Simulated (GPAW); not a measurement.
## Sc chain with an Au atom on top of one atom: current against bias, fitted and tested on a withheld row

System: Sc chain with an Au atom on top of one atom, 13 Sc and 1 Au in the cell. Cell as run: a = 9.000, b = 9.000, c = 36.400 Å, angles 90.0, 90.0, 90.0°, 14 atoms. From the study “The basis that the transmission of a Sc chain with an Au atom on top of one atom needs”.

Method: GPAW LCAO, PAW setups; Landauer transmission from Green's functions with principal layers (ASE), zero bias; GPAW LCAO, PAW setups; Landauer transmission from Green's functions with principal layers (ASE), zero bias (GPAW 26.7.0). Settings shared by all rows: DZP basis, PBE, grid spacing 0.2 Å, smearing width 0.1 eV, energies (-2, 2, 0.05) eV, broadening 0.0001 eV, 1×1×2 SCF mesh, 10 k-points along the leads, period 11.2 Å, temperature 77 K. The geometry was built from estimated bond lengths and not relaxed, so the numbers describe this model structure. The run had no spin polarisation, so a magnetic state, which chains and small molecules with open shells often have, wasn't tested. Spin-orbit coupling is left out, which matters for the heavy atoms here. The currents use the zero-bias T(E) throughout, which holds only while the bias is small against the distance to the nearest feature.

Current through one cell, from the zero-bias transmission. not self-consistent under bias; the bias window is split evenly.

The table, with one value held back:

```
bias (V)  current (μA)
     0.1          21.7
     0.2          44.0
     0.5             ?
       1         211.7
     1.5         297.5
       2         378.0
```

**Question.** What current should the row at bias = 0.5 V hold? Fit a suitable law to the other rows.

**Law.** With a transmission fixed at zero bias and a window split evenly, the current is odd in the bias: the first term is the conductance and the next ones follow the change of the transmission across the window. In symbols, I = c1 V + c3 V³ + c5 V⁵, with current in μA.

**Fit.** Least squares on 5 rows gives c1 = 224.708, c3 = -15.117 and c5 = 1.546.

```
bias (V)  computed     fit  computed − fit
     0.1      21.7   22.46           -0.76
     0.2      44.0   44.82           -0.82
       1     211.7  211.14            0.56
     1.5     297.5  297.78           -0.28
       2     378.0  377.95            0.05
```

In this fit the linear term is a conductance of 2.9 G₀ (G₀ = 77.48 μS).

**Prediction.** At bias = 0.5 V the law predicts 110.51 μA. The computed value is 111.8 μA, 1.29 above the prediction (1.2 % of it). The row lies between fitted rows, so this is an interpolation. The miss is 2.2 times the rms residual of the fit, 0.57.

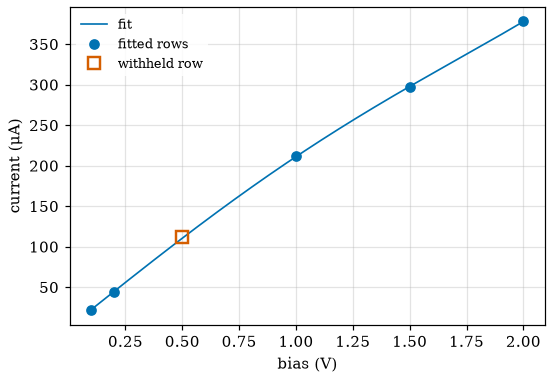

The rows, the fitted law and the withheld row.

Run time: 2.6 min on 1 thread of Arm Neoverse V2, shared host (GPAW, transmission, PBE, LCAO, Sc13Au, 14 atoms, k-mesh 1×1×2, basis dzp, transverse mesh 1×1).

[Logs are printed without paths, hosts, clocks, repeated set-up lines and the standing remarks that a program may print on its own settings, such as how far it seeks lower states.]

[Hosts, paths, dates, database ids (printed as entryN), source tags and the programs' standing remarks are cut or masked in the printed files.]
